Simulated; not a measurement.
# A vibronic line shape, S = 46.9

A model of a colour centre with displaced harmonic modes; the modes are chosen for illustration and stand for no material. The left panel shows six vibrations and how strongly an electronic transition excites each, the right one the spectrum that follows at 4 K. The transition without any vibration lies at 2.432 eV (dashed).

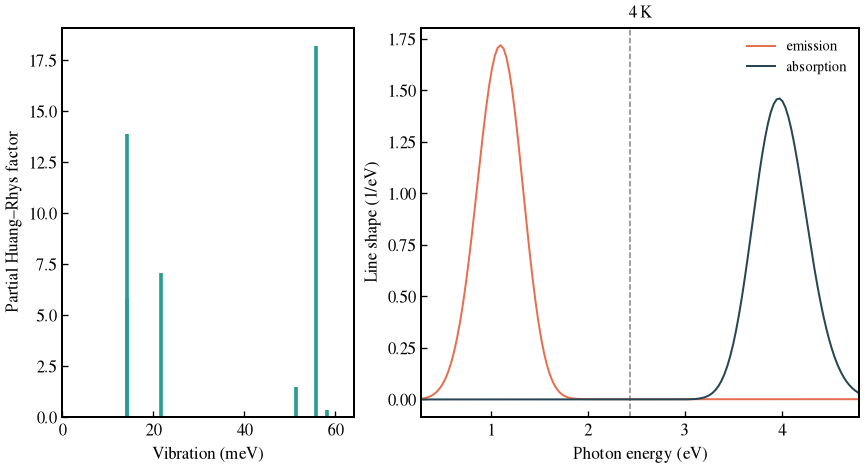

The Huang–Rhys factors add up to 46.87, the mean number of quanta that the transition leaves behind at low temperature. The mode at 55.8 meV carries the largest part of the relaxation energy, which is 1.55 eV in all. At absolute zero the zero-phonon line has a share exp(−46.87) = 4.4 × 10⁻²¹ of the line shape, before the factor of the photon energy that emission and absorption add, so the spectrum is all sideband. Emission peaks at 1.100 eV and absorption at 3.980 eV, on either side of the zero-phonon line.

Unless a measurement is named, the values are calculated.

Cost of the run (sum-sidebands (post-processing)): 0.24 s of wall time on 1 thread of Arm Neoverse N1, shared host.
